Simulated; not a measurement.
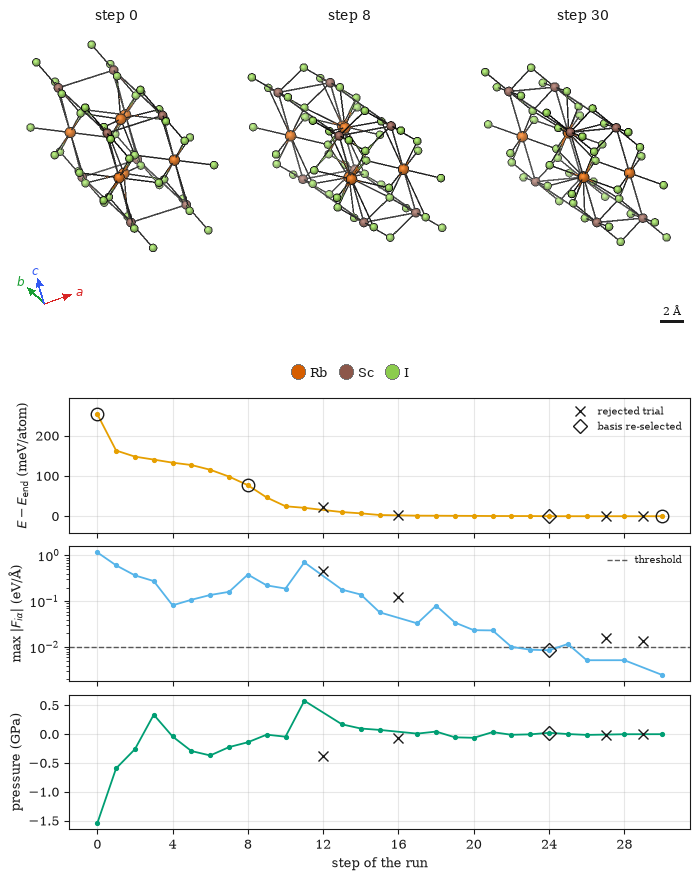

Frames of a relaxation of crystalline Rb3ScI6 (built on the Sm3AuO6-2 type type), marked on the history of the run. A ball-and-stick model of the cell of the calculation, seen from a free direction.

Method: DFT, PBEsol, plane waves, PAW. (plane-wave cutoff 420 eV; k-point mesh 4 × 4 × 2; occupations fermi dirac; smearing width 0.03 eV; no spin polarisation; cell and atoms relaxed; force threshold 0.01 eV/Å; at most 120 steps)

Question: What happens along the run?

Answer: The run was cut off at its time limit before the relaxation converged, so the last structure is only a point on the way. The largest moves relative to the cell, 0.92 Å, are those of I atoms. By element the largest moves are I 0.92 Å, Rb 0.47 Å. Sc stays in place. Cell: a 5.690 → 4.463 Å (−21.6 %), b 8.602 → 9.424 Å (+9.6 %), c 10.815 → 11.560 Å (+6.9 %), α 90.7° → 95.5°, β 103.0° → 112.8°, γ 91.1° → 103.6°. Volume −17.3 %. Among the contacts that change: I–Rb 6.563 → 3.528 Å, I–Sc 5.222 → 2.967 Å, I–Rb 3.641 → 4.090 Å, I–Rb 3.654 → 4.072 Å. New bonds form: I–Rb (6.56 → 3.53 Å), I–Sc (5.22 → 2.97 Å). Bond angles that change, for instance: Rb–I–Rb 102.5° → 66.3°, Rb–I–Sc 107.9° → 140.7°, Rb–I–Rb 101.2° → 69.8°. The space group stays P-1 (No. 2). After 25 accepted moves (30 points after the start) the energy has fallen by 254 meV per atom. The largest force component goes from 1.2 to 0.0025 eV/Å. Pressure: −1.55 GPa at the start and 0.00 GPa at the end. The line search rejected the trial steps at points 12, 16, 27, 29 of the run. At 1 point the geometry stayed and the basis and grid were re-selected for the new cell (energy shift of 0.4 meV per atom at most each time). From step 0 to 8: I atoms move most (1.14 Å), volume −10.8 %, energy −177 meV per atom. From step 8 to 30: Rb atoms move most (0.52 Å), volume −7.3 %, energy −77.1 meV per atom.

```json
{"step": "0", "E − E(0), meV/atom": "0.00", "largest force component, eV/Å": "1.1688", "pressure, GPa": "-1.55", "volume, Å³/atom": "51.553", "note": ""}
{"step": "1", "E − E(0), meV/atom": "-90.56", "largest force component, eV/Å": "0.6086", "pressure, GPa": "-0.59", "volume, Å³/atom": "50.057", "note": ""}
{"step": "2", "E − E(0), meV/atom": "-105.77", "largest force component, eV/Å": "0.3678", "pressure, GPa": "-0.26", "volume, Å³/atom": "49.673", "note": ""}
{"step": "3", "E − E(0), meV/atom": "-113.12", "largest force component, eV/Å": "0.2764", "pressure, GPa": "0.34", "volume, Å³/atom": "49.621", "note": ""}
{"step": "4", "E − E(0), meV/atom": "-120.78", "largest force component, eV/Å": "0.0819", "pressure, GPa": "-0.04", "volume, Å³/atom": "49.788", "note": ""}
{"step": "5", "E − E(0), meV/atom": "-126.63", "largest force component, eV/Å": "0.1082", "pressure, GPa": "-0.29", "volume, Å³/atom": "49.516", "note": ""}
{"step": "6", "E − E(0), meV/atom": "-138.40", "largest force component, eV/Å": "0.1376", "pressure, GPa": "-0.37", "volume, Å³/atom": "48.739", "note": ""}
{"step": "7", "E − E(0), meV/atom": "-155.40", "largest force component, eV/Å": "0.1611", "pressure, GPa": "-0.22", "volume, Å³/atom": "47.433", "note": ""}
{"step": "8", "E − E(0), meV/atom": "-176.88", "largest force component, eV/Å": "0.3835", "pressure, GPa": "-0.14", "volume, Å³/atom": "45.985", "note": ""}
{"step": "9", "E − E(0), meV/atom": "-207.33", "largest force component, eV/Å": "0.2227", "pressure, GPa": "-0.01", "volume, Å³/atom": "44.195", "note": ""}
{"step": "10", "E − E(0), meV/atom": "-229.16", "largest force component, eV/Å": "0.1900", "pressure, GPa": "-0.04", "volume, Å³/atom": "42.976", "note": ""}
{"step": "11", "E − E(0), meV/atom": "-233.05", "largest force component, eV/Å": "0.7070", "pressure, GPa": "0.58", "volume, Å³/atom": "42.519", "note": ""}
{"step": "12", "E − E(0), meV/atom": "-230.31", "largest force component, eV/Å": "0.4695", "pressure, GPa": "-0.38", "volume, Å³/atom": "42.703", "note": "rejected"}
{"step": "13", "E − E(0), meV/atom": "-243.61", "largest force component, eV/Å": "0.1796", "pressure, GPa": "0.17", "volume, Å³/atom": "42.234", "note": ""}
{"step": "14", "E − E(0), meV/atom": "-246.78", "largest force component, eV/Å": "0.1407", "pressure, GPa": "0.10", "volume, Å³/atom": "42.407", "note": ""}
{"step": "15", "E − E(0), meV/atom": "-250.92", "largest force component, eV/Å": "0.0577", "pressure, GPa": "0.07", "volume, Å³/atom": "42.611", "note": ""}
{"step": "16", "E − E(0), meV/atom": "-250.70", "largest force component, eV/Å": "0.1274", "pressure, GPa": "-0.06", "volume, Å³/atom": "42.830", "note": "rejected"}
{"step": "17", "E − E(0), meV/atom": "-252.52", "largest force component, eV/Å": "0.0331", "pressure, GPa": "0.01", "volume, Å³/atom": "42.618", "note": ""}
{"step": "18", "E − E(0), meV/atom": "-252.67", "largest force component, eV/Å": "0.0806", "pressure, GPa": "0.05", "volume, Å³/atom": "42.671", "note": ""}
{"step": "19", "E − E(0), meV/atom": "-252.91", "largest force component, eV/Å": "0.0345", "pressure, GPa": "-0.05", "volume, Å³/atom": "42.840", "note": ""}
{"step": "21", "E − E(0), meV/atom": "-253.39", "largest force component, eV/Å": "0.0233", "pressure, GPa": "0.04", "volume, Å³/atom": "42.592", "note": ""}
{"step": "22", "E − E(0), meV/atom": "-253.47", "largest force component, eV/Å": "0.0102", "pressure, GPa": "-0.01", "volume, Å³/atom": "42.610", "note": ""}
{"step": "23", "E − E(0), meV/atom": "-253.52", "largest force component, eV/Å": "0.0088", "pressure, GPa": "0.00", "volume, Å³/atom": "42.546", "note": ""}
{"step": "24", "E − E(0), meV/atom": "-253.90", "largest force component, eV/Å": "0.0086", "pressure, GPa": "0.02", "volume, Å³/atom": "42.546", "note": "same geometry, new basis"}
{"step": "25", "E − E(0), meV/atom": "-253.93", "largest force component, eV/Å": "0.0118", "pressure, GPa": "0.00", "volume, Å³/atom": "42.607", "note": ""}
{"step": "26", "E − E(0), meV/atom": "-253.95", "largest force component, eV/Å": "0.0052", "pressure, GPa": "-0.01", "volume, Å³/atom": "42.671", "note": ""}
{"step": "27", "E − E(0), meV/atom": "-253.94", "largest force component, eV/Å": "0.0159", "pressure, GPa": "-0.01", "volume, Å³/atom": "42.687", "note": "rejected"}
{"step": "28", "E − E(0), meV/atom": "-253.96", "largest force component, eV/Å": "0.0052", "pressure, GPa": "0.00", "volume, Å³/atom": "42.651", "note": ""}
{"step": "29", "E − E(0), meV/atom": "-253.96", "largest force component, eV/Å": "0.0140", "pressure, GPa": "0.00", "volume, Å³/atom": "42.598", "note": "rejected"}
{"step": "30", "E − E(0), meV/atom": "-253.98", "largest force component, eV/Å": "0.0025", "pressure, GPa": "0.00", "volume, Å³/atom": "42.624", "note": ""}
```

Timing: the PBEsol relaxation behind this (10 atoms in its input) was stopped at its time limit after 5.7 min of wall time on 4 threads of Arm Neoverse V2, with a peak memory of 1.5 GiB. Launch command: `dft run input.yaml --threads 4 --pin off --max-ram 4608MiB --backend cpu --events-out ev --progress --plain --runs-dir out`. The host was shared, and the program was a development build.
